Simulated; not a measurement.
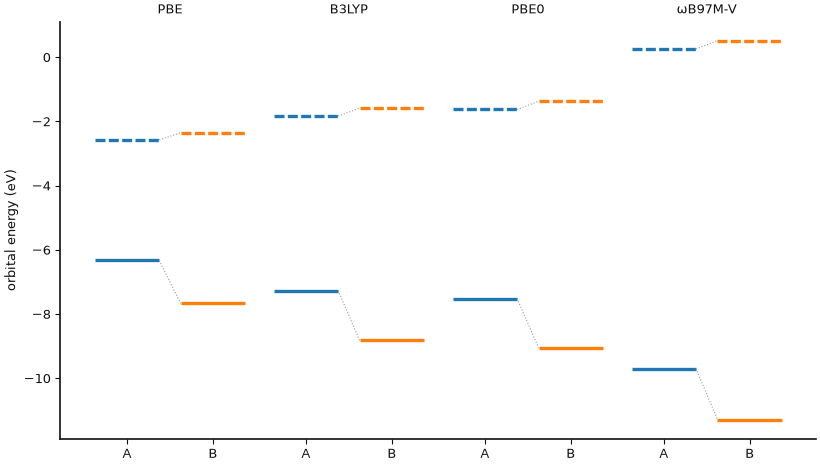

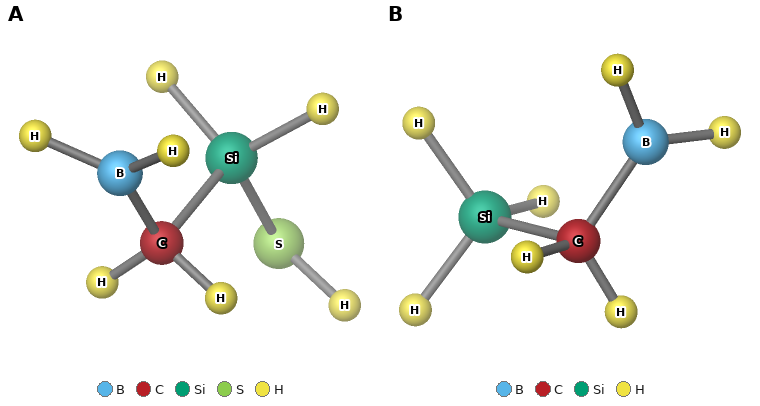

One change: A, CH₇BSSi (SMILES BC[SiH2]S), becomes B, CH₇BSi (SMILES BC[SiH3]). SH on Si is replaced by H. HOMO (solid) and LUMO (dashed) computed in def2-TZVPP at PBE0-D4/def2-TZVP geometries, both minima by their frequencies, gas phase. Empty levels above zero depend strongly on the basis.

> What does the change do to HOMO and LUMO?

PBE: the HOMO falls by 1.34 eV, the LUMO rises by 0.23 eV, and the separation goes from 3.76 to 5.32 eV. B3LYP: the HOMO falls by 1.55 eV, the LUMO rises by 0.24 eV, and the separation goes from 5.44 to 7.24 eV. PBE0: the HOMO falls by 1.53 eV, the LUMO rises by 0.26 eV, and the separation goes from 5.89 to 7.68 eV. ωB97M-V: the HOMO falls by 1.59 eV, the LUMO rises by 0.26 eV, and the separation goes from 9.96 to 11.81 eV.

> Do the functionals agree on the effect?

They agree on the direction for both levels; the HOMO shift lies between −1.59 and −1.34 eV and the LUMO shift between 0.23 and 0.26 eV, while the separations themselves differ by up to 6.5 eV between functionals.

Caveats: one conformer of each flexible molecule.
